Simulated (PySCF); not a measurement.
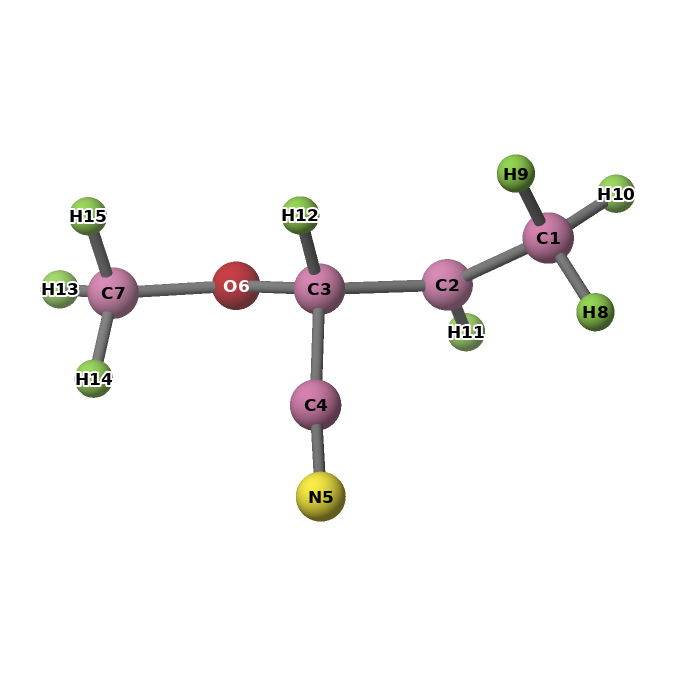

The species is neutral and a spin doublet. The computed structure is the end point of a GFN2-xTB optimisation. No frequency run is at hand to confirm it as a minimum. Computed with UKS B3LYP, pcH-1 on C H N O, non-relativistic (PySCF 2.14.0). Fermi-contact and spin-dipolar terms alone, no spin-orbit part.

> Which nucleus has the largest dipolar (anisotropic) hyperfine coupling?

13C at C2: principal values −81.5, −80.7, 162.1 MHz.

List the isotropic and dipolar parts for the nuclei with the largest dipolar parts, one of each equivalent set.

```tsv
atom	isotope	a_iso (MHz)	dipolar part (MHz)
C2	13C	98.1	−81.5, −80.7, 162.1
H11	1H	−60.4	−38.1, −1.0, 39.2
H12	1H	35.1	−5.6, −4.0, 9.6
H10	1H	67.9	−4.9, −4.4, 9.4
C4	13C	80.4	−6.2, −2.4, 8.7
H8	1H	150.5	−5.4, −3.2, 8.6
H9	1H	17.9	−4.6, −4.0, 8.6
N5	14N	1.9	−3.3, −2.9, 6.3
```

Timing: the PySCF run behind this (15 atoms in its input) took 1.8 min of wall time on one thread of AMD EPYC, with a peak memory of 1 GiB. The host was shared with other jobs.
